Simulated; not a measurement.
# Metal on semiconductor: Si/CdCl2/Be, part 4 of 5

Is Si/CdCl2/Be a contact for electrons or for holes? The semiconductor is Si diamond(111), undoped, with its far face capped by hydrogen, and the metal is Be hcp(0001) sqrt3 x sqrt3, with CdCl2 1T layers between them (two layers in the relaxed core). After relaxation the nearest pair at the metal is Be–Cl at 3.29 Å, along the normal, too long for a bond. The common net has a side of 3.86 Å, which strains the semiconductor by -0.2 %, the layer between by +0.0 % and the metal by -1.4 %, against typed lattice constants near PBE's. The first steps treat the bulk crystals alone.

PBE+D3(BJ) DFT, plane waves, PAW files (the session's first sound run).

So far. Step 4 (Relaxation): The largest force component on a free atom ends at 0.016 eV/Å. At one or more of this run's solves the program warned of density in the dipole ramp over its bound, where dipole, forces and levels can be off.

**5. T(E) from the semiconductor into the metal, atomic planes in the barrier 3, gap between the electrodes 9.55 Å**

This step: PBE DFT, plane waves, PAW files; ballistic transmission by layer matching between semi-infinite leads.

System of this step: Si/CdCl2/Be. The cell holds 52 atoms: 12 Si, 2 Cl, 1 Cd, 36 Be and 1 H. Its edges and angles: a = 3.860 Å, b = 3.860 Å, c = 60.617 Å, α = 90.0°, β = 90.0°, γ = 120.0°. Regions: left electrode, 12 atoms (12 Si); barrier, 3 atoms (2 Cl and 1 Cd); right electrode, 36 atoms (36 Be). Vacuum lies along c.

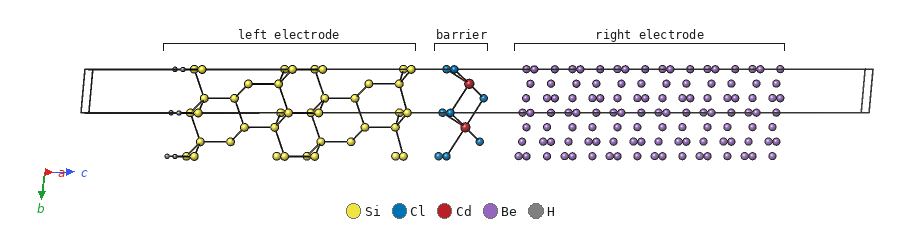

The cell of this step (silicon yellow, chlorine blue, cadmium red, beryllium purple, hydrogen grey). Bonds to atoms that aren't drawn are left out. 1×2×1 cells are drawn. Some periodic images of atoms are drawn too.

The semiconductor is one lead and the metal the other. The lead's open channels mark its band edges against the Fermi level.

Input file input.yaml:

```yaml
crystal:
  lattice:
    - [3.86, 0.0, 0.0]
    - [-1.93, 3.3428580586, 0.0]
    - [0.0, 0.0, 60.6172636192]
  atoms:
    - { symbol: Si, position: [0.0, 0.0, 0.1402240796] }
    - { symbol: Si, position: [0.33333333, 0.66666667, 0.1529572555] }
    - { symbol: Si, position: [0.33333333, 0.66666667, 0.1917094827] }
    - { symbol: Si, position: [0.66666667, 0.33333333, 0.2044426586] }
    - { symbol: Si, position: [0.66666667, 0.33333333, 0.2431948858] }
    - { symbol: Si, position: [0.0, 0.0, 0.2559280617] }
    - { symbol: Si, position: [0.0, 0.0, 0.2946802889] }
    - { symbol: Si, position: [0.33333333, 0.66666667, 0.3074134648] }
    - { symbol: Si, position: [0.33333333, 0.66666667, 0.346165692] }
    - { symbol: Si, position: [0.66666667, 0.33333333, 0.3588988679] }
    - { symbol: Si, position: [0.66666667, 0.33333333, 0.3979400538] }
    - { symbol: Si, position: [0.0, 0.0, 0.4082151814] }
    - { symbol: Cl, position: [0.0, 0.0, 0.4634563855] }
    - { symbol: Cd, position: [0.66666667, 0.33333333, 0.4875876785] }
    - { symbol: Cl, position: [0.33333333, 0.66666667, 0.5111333215] }
    - { symbol: Be, position: [0.33333333, 0.66666667, 0.5654506505] }
    - { symbol: Be, position: [0.66666667, 0.33333333, 0.565957152] }
    - { symbol: Be, position: [0.0, 0.0, 0.5659357075] }
    - { symbol: Be, position: [0.6674646, 0.0007337, 0.5956502585] }
    - { symbol: Be, position: [0.9992663, 0.6667309, 0.5956502585] }
    - { symbol: Be, position: [0.3332691, 0.3325354, 0.5956502585] }
    - { symbol: Be, position: [0.33333333, 0.66666667, 0.6249120205] }
    - { symbol: Be, position: [0.66666667, 0.33333333, 0.6249120205] }
    - { symbol: Be, position: [0.0, 0.0, 0.6249120205] }
    - { symbol: Be, position: [0.66666667, 0.0, 0.6537575012] }
    - { symbol: Be, position: [0.0, 0.66666667, 0.6537575012] }
    - { symbol: Be, position: [0.33333333, 0.33333333, 0.6537575012] }
    - { symbol: Be, position: [0.33333333, 0.66666667, 0.6826029818] }
    - { symbol: Be, position: [0.66666667, 0.33333333, 0.6826029818] }
    - { symbol: Be, position: [0.0, 0.0, 0.6826029818] }
    - { symbol: Be, position: [0.66666667, 0.0, 0.7114484624] }
    - { symbol: Be, position: [0.0, 0.66666667, 0.7114484624] }
    - { symbol: Be, position: [0.33333333, 0.33333333, 0.7114484624] }
    - { symbol: Be, position: [0.33333333, 0.66666667, 0.740293943] }
    - { symbol: Be, position: [0.66666667, 0.33333333, 0.740293943] }
    - { symbol: Be, position: [0.0, 0.0, 0.740293943] }
    - { symbol: Be, position: [0.66666667, 0.0, 0.7691394237] }
    - { symbol: Be, position: [0.0, 0.66666667, 0.7691394237] }
    - { symbol: Be, position: [0.33333333, 0.33333333, 0.7691394237] }
    - { symbol: Be, position: [0.33333333, 0.66666667, 0.7979849043] }
    - { symbol: Be, position: [0.66666667, 0.33333333, 0.7979849043] }
    - { symbol: Be, position: [0.0, 0.0, 0.7979849043] }
    - { symbol: Be, position: [0.66666667, 0.0, 0.8268303849] }
    - { symbol: Be, position: [0.0, 0.66666667, 0.8268303849] }
    - { symbol: Be, position: [0.33333333, 0.33333333, 0.8268303849] }
    - { symbol: Be, position: [0.33333333, 0.66666667, 0.8556758656] }
    - { symbol: Be, position: [0.66666667, 0.33333333, 0.8556758656] }
    - { symbol: Be, position: [0.0, 0.0, 0.8556758656] }
    - { symbol: Be, position: [0.66666667, 0.0, 0.8845213462] }
    - { symbol: Be, position: [0.0, 0.66666667, 0.8845213462] }
    - { symbol: Be, position: [0.33333333, 0.33333333, 0.8845213462] }
    - { symbol: H, position: [0.0, 0.0, 0.1154786538] }
kpoints:
  mp_grid: { grid: [8, 8, 1] }
scf:
  occupations: { method: fermi_dirac, width: 0.1 }
  max_iter: 150
hamiltonian:
  xc: pbe
efield:
  axis: 3
  dipole_correction: true
output:
  transmission:
    kmesh: [12, 12]
    e_range: [-2.5, 2.5]
    de: 0.05
    leads: [[4, 6], [33, 39]]
  dos: { projected: true, e_range: [-6, 5], de: 0.05 }
  write_potential: true
  write_density: true
  volumetric_format: npy
  elf: true
```

The run is started by

```
$ dft run input.yaml --threads 4 --pin off --max-ram 16384MiB --backend cpu --events-out ev --progress --plain --runs-dir out
```

Numbers of over 12 decimals in the logs are rounded to 6 here.

The program printed:

```text
[...]
Crystal: 52 atoms, lattice volume = 782.171 Å³
Basis set: ecut = 420 eV, 15407 PW (Γ)
Bands: 130, of which v1, the nominal top of the filled ones, is band 78 counted from 1 (77 counted from 0)
Symmetry: 3 space group operations
[...]
k-points: 12 of 64 (time reversal used)
[...]
SCF iter   1: F=—  HF=-21397.667648 eV  |F-HF|=—  |Δ(HF+E_count)|=         —  Δρ=4.64e-3  dr2=3.28e1  ethr=1.77e-3  p=-0.089 e·Å  D=-2.05e-2 V/Å  ΔV_dip=1.24 eV  dr2_dipole=2.22e1  V_vac-E_F(+/−)=5.31/4.11 eV  ⟨swp⟩=12.2  Hψ=12319  notcnv=0  defer=178
[...]
SCF iter  15: F=-21397.444802 eV  HF=-21397.444802 eV  |F-HF|=1.83e-8  |Δ(HF+E_count)|=   2.91e-8  Δρ=5.80e-7  dr2=1.33e-8  ethr=6.45e-11  p=-0.074 e·Å  D=-1.70e-2 V/Å  ΔV_dip=1.03 eV  dr2_dipole=9.29e-9  V_vac-E_F(+/−)=5.37/4.34 eV  ⟨swp⟩=19.9  Hψ=8496  notcnv=0
[...]
SCF 1 converged in 15 iterations: F = -21397.444802 eV  dr2 = 1.33e-8
[...]
transmission: 125 of 1248 steps passed
transmission: 253 of 1248 steps passed
[...]
transmission: 1248 of 1248 steps passed
WARN: The output density's exchange-correlation potential varies sharply where the density is thin. Do not read a vacuum level from v_tot or v_xc, or from such a field of the output density. On a cell that repeats whose density bears no net charge and no dipole along the vacuum's axis use v_es (v_loc + v_h of the components); under efield.dipole_correction with no amplitude use v_es + v_field, which holds any externa [...]
SCF converged after 15 iterations
Free energy (F): -21397.444802 eV
[...]
Internal energy: -21397.227322 eV  (E = F + TS)
E sigma→0 (E₀):  -21397.336062 eV
Entropy (-TS):   -0.217480 eV (-4.182 meV/atom)
Fermi energy:    4.400020 eV
Dipole field:    D = -0.017110 V/Å  (p = -0.073960 e·Å, saw-weighted, corrected)
Work function:   Φ+ = 5.3704 eV (in doubt: plateau slope 6.9e-2 eV/Å)   Φ− = 4.3408 eV
[...]
--- Band table (eV; the first three rows and the last of 12) ---
  k-point 0: bands = [... 74 lower, 3.7737, 3.7737, 3.8258, 3.8258, 3.9722, 3.9835, 3.9835, 4.0382, ... 48 higher]
  k-point 1: bands = [... 74 lower, 4.0536, 4.1958, 4.4002, 4.6241, 4.7392, 4.7815, 4.8897, 4.9658, ... 48 higher]
  k-point 2: bands = [... 74 lower, 3.3165, 3.8172, 4.5218, 4.7253, 5.2551, 5.3944, 5.6295, 5.8985, ... 48 higher]
  k-point 11: bands = [... 74 lower, 4.0049, 4.2006, 4.4336, 4.4863, 4.8672, 4.9118, 5.7358, 5.7754, ... 48 higher]
--- Transmission ---
  basis      : 121 plane waves across, 48 finite elements along
  points     : 26, standing for a mesh of 12 x 12
  energies   : 101 from -2.500000 to 2.500000 eV about the Fermi level, 0.050000 eV apart; the leads are filled to 0.000000 eV, and channels, transmission and decay are at 0.000000 eV
  crystal 0  : Si2, at the sites [4, 6], period 3.1209 Å, over 15.60 Å; its Hamiltonian steps by up to 2.6 meV
    offset         : up to 0.0000 Å between an atom of the period and one for which it stands
    channels       : 0.000000e0 a spin
    conductance    : none, the energies end too early or step too widely for 300 K: set another output.transmission.e_range or a lower de, or, where they end at an eighth of basis.ecutwfc, a higher one
    slowest decay  : 0.0791 /Å at (0.0000, 0.0000)
  crystal 1  : Be6, at the sites [33, 39], period 3.4971 Å, over 17.49 Å; its Hamiltonian steps by up to 92.6 meV: too much for a lead, lay more layers or, if its atoms are ordered, name the step of that order
[...]
channels       : 5.138889e-1 a spin
[...]
slowest decay  : 0.0424 /Å at (0.3333, 0.2500)
  junction   : crystal 0 to crystal 1, 16.30 to 42.91 Å
    transmission   : 0.000000e0 a spin
[...]
```

Elapsed: 5 min, on 4 threads of Arm Neoverse V2, shared host; peak memory 2.9 GiB.

Numbers from this step:

```
free energy                                         : -21397.4448 eV
Fermi energy                                        : 4.400 eV
level to which the leads are filled                 : 0 eV from the Fermi level
transmission at the Fermi level (a spin, zone mean) : 0
channels of the lower lead                          : 0
channels of the upper lead                          : 0.5139
potential step in the lower lead                    : 2.6 meV
potential step in the upper lead                    : 92.6 meV
```

One spin. The transmission, zone mean by energy, zero at the Fermi level:

```
energy (eV)  transmission, zone mean
    -2.5000                  0.00107
    -2.2500                  0.00456
    -2.0000                   4.3e-4
    -1.9000                   0.0150
    -1.7500                   1.9e-4
    -1.5000                   1.7e-4
    -1.2500                   9.0e-5
    -1.0000                   4.6e-5
    -0.7500                   1.6e-5
    -0.5000                   1.8e-6
    -0.2500                        0
     0.0000                        0
     0.2500                        0
     0.5000                   4.8e-5
     0.7500                   9.9e-5
     1.0000                   1.4e-4
     1.2500                   3.7e-4
     1.5000                   0.0171
     1.5500                    0.137
     1.7500                    0.126
     1.9000                    0.100
     2.0000                   0.0255
     2.2500                  0.00672
     2.5000                  0.00588
```

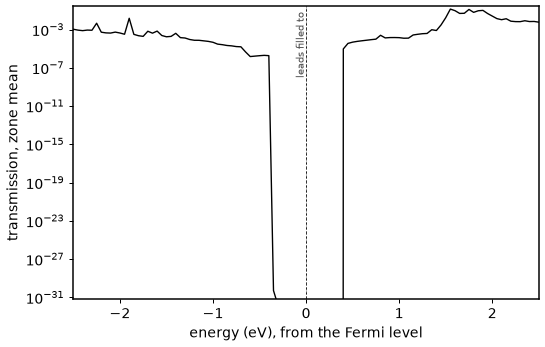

Transmission, zone mean against energy.

One spin. Table of open channels, zone mean by energy, zero at the Fermi level:

```
energy (eV)  lower lead  upper lead
    -2.5000        1.67        2.18
    -2.2500        1.55        2.06
    -2.0000        1.63        1.81
    -1.7500        1.34        1.72
    -1.5000        1.04        1.56
    -1.2500       0.729        1.35
    -1.0000       0.562        1.10
    -0.7500       0.312        1.01
    -0.5000       0.146       0.972
    -0.2500           0       0.639
     0.0000           0       0.514
     0.2500           0       0.431
     0.5000       0.125       0.264
     0.7500       0.333       0.347
     1.0000        0.75       0.722
     1.2500       0.944       0.889
     1.5000        1.40        1.52
     1.7500        1.90        2.69
     2.0000        2.15        3.69
     2.2500        2.38        3.65
     2.5000        1.87        3.56
```

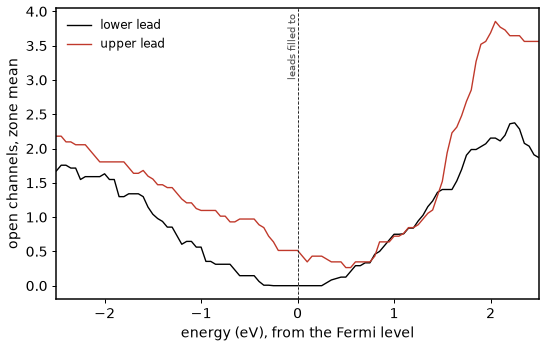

Open channels, zone mean, plotted against energy.

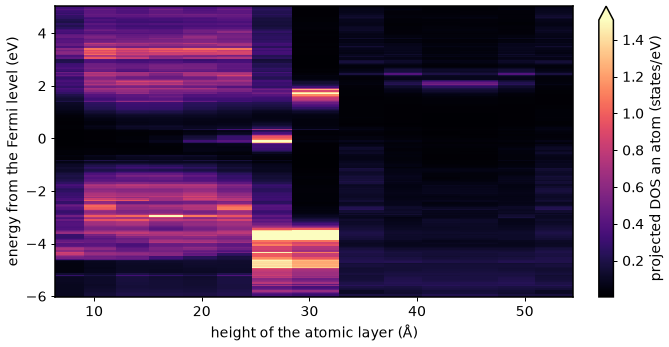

Projected DOS an atom over height of the atomic layer and energy from the Fermi level. Layers: H Si Si Si Si Si Si Si Si Si Si Si Si Cl Cd Cl Be3 Be3 Be3 Be3 Be3 Be3 Be3 Be3 Be3 Be3 Be3 Be3; projections on atoms miss part of the total, and the computed bands can run out at the top of the range; a column is the mean of 2 neighbouring layers, the last of those left over.

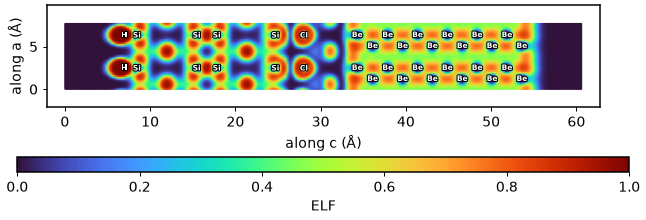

ELF in the ca plane at fractional y = 0.000, with atoms of Si and Cl and Be and H within 0.2 Å of it. It is the smooth field of the valence electrons, not physical close to the nuclei. The map starts off the cell's origin, so that atoms lie inside it.

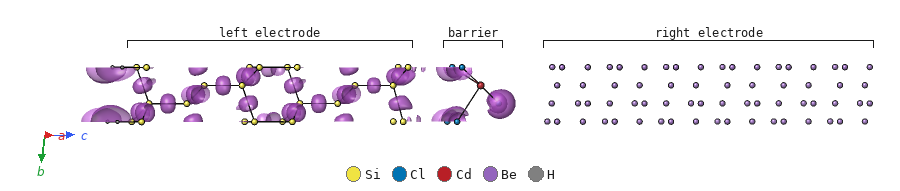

Surface of ELF = 0.85. Bonds to atoms that aren't drawn are left out.

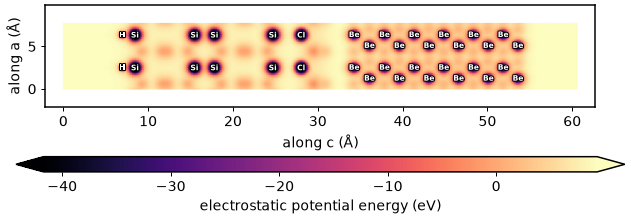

Electrostatic potential energy in the ca plane at fractional y = 0.000, with atoms of Si and Cl and Be and H within 0.2 Å of it. With pseudopotentials it is smooth inside the atoms' cores, unlike the true potential. The map starts off the cell's origin, so that atoms lie inside it.

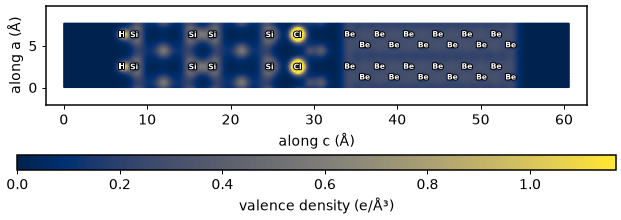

Valence density in the ca plane at fractional y = 0.000, with atoms of Si and Cl and Be and H within 0.2 Å of it. It is the smooth field of the valence electrons, not physical close to the nuclei. The map starts off the cell's origin, so that atoms lie inside it.

The semiconductor's channels close between -0.30 and +0.30 eV. In the worse lead the potential repeats within 93 meV, which the program flags as too much for a lead, so the metal lead, which has this step, is on the short side. At one or more of this run's solves the program warned of density in the dipole ramp over its bound, where dipole, forces and levels can be off.

**6. T(E) from the semiconductor into the metal, 55 atoms**

System of this step: Si/CdCl2/Be. The cell holds 55 atoms: 12 Si, 4 Cl, 2 Cd, 36 Be and 1 H. Cell: a = 3.860 Å, b = 3.860 Å, c = 66.442 Å, α = 90.0°, β = 90.0°, γ = 120.0°. Regions: left electrode, 12 atoms (12 Si); barrier, 6 atoms (4 Cl and 2 Cd); right electrode, 36 atoms (36 Be). Vacuum lies along c.

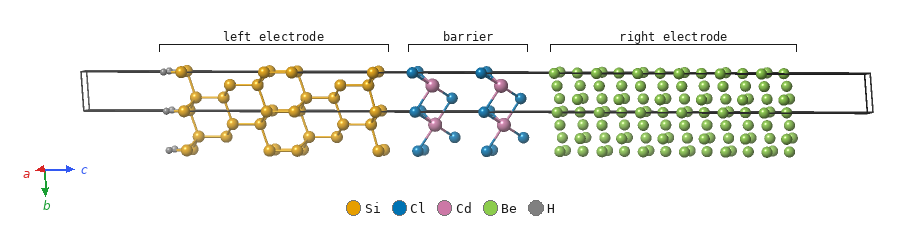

The cell of this step (silicon orange, chlorine blue, cadmium pink, beryllium green, hydrogen grey). Bonds to atoms that aren't drawn are left out. 1×2×1 cells are drawn. Some periodic images of atoms are drawn too.

A thicker layer between them.

Input file input.yaml:

```yaml
crystal:
  lattice:
    - [3.86, 0.0, 0.0]
    - [-1.93, 3.3428580586, 0.0]
    - [0.0, 0.0, 66.4419516557]
  atoms:
    - { symbol: Si, position: [0.0, 0.0, 0.127931221] }
    - { symbol: Si, position: [0.33333333, 0.66666667, 0.1395481325] }
    - { symbol: Si, position: [0.33333333, 0.66666667, 0.1749031141] }
    - { symbol: Si, position: [0.66666667, 0.33333333, 0.1865200257] }
    - { symbol: Si, position: [0.66666667, 0.33333333, 0.2218750072] }
    - { symbol: Si, position: [0.0, 0.0, 0.2334919188] }
    - { symbol: Si, position: [0.0, 0.0, 0.2688469004] }
    - { symbol: Si, position: [0.33333333, 0.66666667, 0.2804638119] }
    - { symbol: Si, position: [0.33333333, 0.66666667, 0.3158187935] }
    - { symbol: Si, position: [0.66666667, 0.33333333, 0.3274357051] }
    - { symbol: Si, position: [0.66666667, 0.33333333, 0.3630543135] }
    - { symbol: Si, position: [0.0, 0.0, 0.3724286637] }
    - { symbol: Cl, position: [0.0, 0.0, 0.4228271024] }
    - { symbol: Cd, position: [0.66666667, 0.33333333, 0.4448429058] }
    - { symbol: Cl, position: [0.33333333, 0.66666667, 0.4663421592] }
    - { symbol: Cl, position: [0.0, 0.0, 0.5106410127] }
    - { symbol: Cd, position: [0.66666667, 0.33333333, 0.5325087238] }
    - { symbol: Cl, position: [0.33333333, 0.66666667, 0.5539902188] }
    - { symbol: Be, position: [0.33333333, 0.66666667, 0.6035457746] }
    - { symbol: Be, position: [0.66666667, 0.33333333, 0.6040078733] }
    - { symbol: Be, position: [0.0, 0.0, 0.6039883088] }
    - { symbol: Be, position: [0.6674646, 0.0007337, 0.6310979093] }
    - { symbol: Be, position: [0.9992663, 0.6667309, 0.6310979093] }
    - { symbol: Be, position: [0.3332691, 0.3325354, 0.6310979093] }
    - { symbol: Be, position: [0.33333333, 0.66666667, 0.657794415] }
    - { symbol: Be, position: [0.66666667, 0.33333333, 0.657794415] }
    - { symbol: Be, position: [0.0, 0.0, 0.657794415] }
    - { symbol: Be, position: [0.66666667, 0.0, 0.684111133] }
    - { symbol: Be, position: [0.0, 0.66666667, 0.684111133] }
    - { symbol: Be, position: [0.33333333, 0.33333333, 0.684111133] }
    - { symbol: Be, position: [0.33333333, 0.66666667, 0.710427851] }
    - { symbol: Be, position: [0.66666667, 0.33333333, 0.710427851] }
    - { symbol: Be, position: [0.0, 0.0, 0.710427851] }
    - { symbol: Be, position: [0.66666667, 0.0, 0.736744569] }
    - { symbol: Be, position: [0.0, 0.66666667, 0.736744569] }
    - { symbol: Be, position: [0.33333333, 0.33333333, 0.736744569] }
    - { symbol: Be, position: [0.33333333, 0.66666667, 0.763061287] }
    - { symbol: Be, position: [0.66666667, 0.33333333, 0.763061287] }
    - { symbol: Be, position: [0.0, 0.0, 0.763061287] }
    - { symbol: Be, position: [0.66666667, 0.0, 0.7893780049] }
    - { symbol: Be, position: [0.0, 0.66666667, 0.7893780049] }
    - { symbol: Be, position: [0.33333333, 0.33333333, 0.7893780049] }
    - { symbol: Be, position: [0.33333333, 0.66666667, 0.8156947229] }
    - { symbol: Be, position: [0.66666667, 0.33333333, 0.8156947229] }
    - { symbol: Be, position: [0.0, 0.0, 0.8156947229] }
    - { symbol: Be, position: [0.66666667, 0.0, 0.8420114409] }
    - { symbol: Be, position: [0.0, 0.66666667, 0.8420114409] }
    - { symbol: Be, position: [0.33333333, 0.33333333, 0.8420114409] }
    - { symbol: Be, position: [0.33333333, 0.66666667, 0.8683281589] }
    - { symbol: Be, position: [0.66666667, 0.33333333, 0.8683281589] }
    - { symbol: Be, position: [0.0, 0.0, 0.8683281589] }
    - { symbol: Be, position: [0.66666667, 0.0, 0.8946448768] }
    - { symbol: Be, position: [0.0, 0.66666667, 0.8946448768] }
    - { symbol: Be, position: [0.33333333, 0.33333333, 0.8946448768] }
    - { symbol: H, position: [0.0, 0.0, 0.1053551232] }
kpoints:
  mp_grid: { grid: [8, 8, 1] }
scf:
  occupations: { method: fermi_dirac, width: 0.1 }
  max_iter: 150
hamiltonian:
  xc: pbe
efield:
  axis: 3
  dipole_correction: true
output:
  transmission:
    kmesh: [12, 12]
    e_range: [-2.5, 2.5]
    de: 0.05
    leads: [[4, 6], [36, 42]]
  dos: { projected: true, e_range: [-6, 5], de: 0.05 }
  write_potential: true
  write_density: true
  volumetric_format: npy
```

The program printed:

```text
[...]
Crystal: 55 atoms, lattice volume = 857.329 Å³
Basis set: ecut = 420 eV, 16843 PW (Γ)
Bands: 150, of which v1, the nominal top of the filled ones, is band 95 counted from 1 (94 counted from 0)
Symmetry: 3 space group operations
[...]
k-points: 12 of 64 (time reversal used)
[...]
SCF iter   1: F=—  HF=-31814.445699 eV  |F-HF|=—  |Δ(HF+E_count)|=         —  Δρ=4.72e-3  dr2=5.04e1  ethr=1.77e-3  p=-0.080 e·Å  D=-1.69e-2 V/Å  ΔV_dip=1.12 eV  dr2_dipole=4.44e1  V_vac-E_F(+/−)=5.24/4.17 eV  ⟨swp⟩=12.0  Hψ=13668  notcnv=0  defer=194
[...]
SCF iter  16: F=-31814.161911 eV  HF=-31814.161911 eV  |F-HF|=3.43e-8  |Δ(HF+E_count)|=   1.18e-8  Δρ=6.90e-7  dr2=3.21e-8  ethr=5.29e-11  p=-0.073 e·Å  D=-1.55e-2 V/Å  ΔV_dip=1.03 eV  dr2_dipole=5.44e-9  V_vac-E_F(+/−)=5.36/4.35 eV  ⟨swp⟩=21.6  Hψ=9403  notcnv=0
[...]
SCF 1 converged in 16 iterations: F = -31814.161911 eV  dr2 = 3.21e-8
[...]
transmission: 149 of 1456 steps passed
transmission: 293 of 1456 steps passed
[...]
transmission: 1456 of 1456 steps passed
[...]
SCF converged after 16 iterations
Free energy (F): -31814.161911 eV
[...]
Internal energy: -31813.942085 eV  (E = F + TS)
E sigma→0 (E₀):  -31814.051998 eV
Entropy (-TS):   -0.219826 eV (-3.997 meV/atom)
Fermi energy:    4.623667 eV
Dipole field:    D = -0.015508 V/Å  (p = -0.073475 e·Å, saw-weighted, corrected)
Work function:   Φ+ = 5.3619 eV (in doubt: plateau slope 1.3e-1 eV/Å)   Φ− = 4.3464 eV
[...]
--- Band table (eV; the first three rows and the last of 12) ---
  k-point 0: bands = [... 91 lower, 4.0033, 4.0033, 4.0496, 4.0496, 4.1973, 4.2127, 4.2127, 4.2631, ... 51 higher]
  k-point 1: bands = [... 91 lower, 4.2808, 4.4198, 4.6239, 4.8478, 4.9210, 5.0052, 5.1142, 5.1898, ... 51 higher]
  k-point 2: bands = [... 91 lower, 3.5458, 4.0423, 4.7407, 4.9499, 5.4803, 5.6216, 5.8551, 6.0521, ... 51 higher]
  k-point 11: bands = [... 91 lower, 4.2299, 4.4246, 4.6628, 4.7157, 5.0956, 5.1418, 5.9608, 6.0030, ... 51 higher]
--- Transmission ---
  basis      : 121 plane waves across, 56 finite elements along
  points     : 26, standing for a mesh of 12 x 12
[...]
channels       : 0.000000e0 a spin
[...]
slowest decay  : 0.0784 /Å at (0.0000, 0.0000)
[...]
channels       : 5.138889e-1 a spin
[...]
slowest decay  : 0.0424 /Å at (0.3333, 0.2500)
  junction   : crystal 0 to crystal 1, 16.30 to 49.17 Å
    transmission   : 0.000000e0 a spin
[...]
```

The job ended after 5.6 min (4 threads; peak memory 3.5 GiB; 22 min of CPU time).

The run converged, but its result is set aside: the leads' potential steps by 207 meV from one period to the next, far too much for a lead.

(Part 4 of 5 ends here.)

[Logs are printed without paths, hosts, clocks, repeated set-up lines and the standing remarks that a program may print on its own settings, such as how far it seeks lower states.]

[Hosts, paths, dates, database ids (printed as entryN), source tags and the programs' standing remarks are cut or masked in the printed files.]
